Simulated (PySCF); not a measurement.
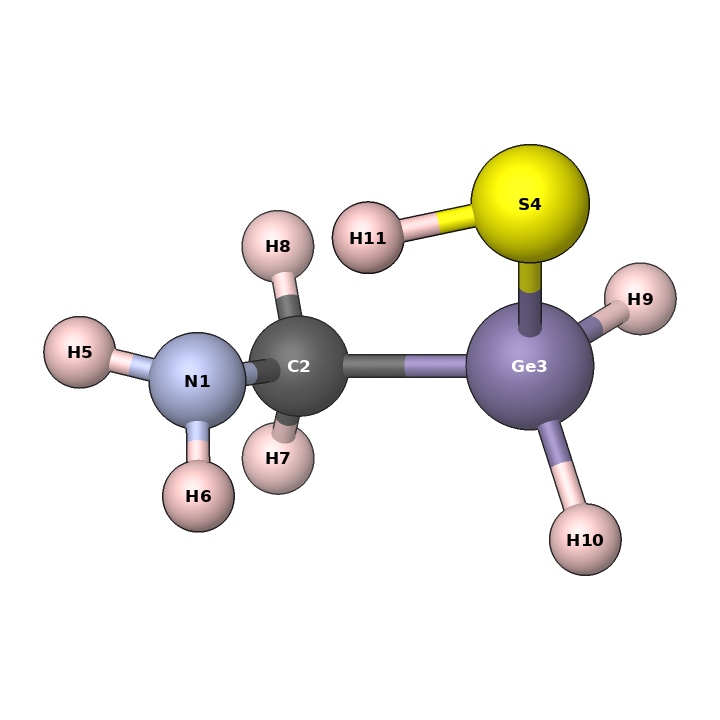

The computed structure is the end point of a PBE0-D3(BJ)/def2-SVP optimisation. No frequency run is at hand to confirm it as a minimum. Level of theory: delta-SCF UKS SCAN, pcX-2 on the ionised atom, pcseg-1 elsewhere, spin-free X2C (PySCF 2.14.0).

Give the core-electron binding energies (to vacuum; p and d levels without spin–orbit splitting) of N1 1s, C2 1s, S4 1s, S4 2p.

```tsv
atom	level	binding energy (eV)
N1	1s	405.5
C2	1s	291.3
S4	1s	2476.2
S4	2p	168.9
```

Time and hardware: the PySCF run behind this (11 atoms in its input) took 24 s of wall time on one thread (processor not recorded).
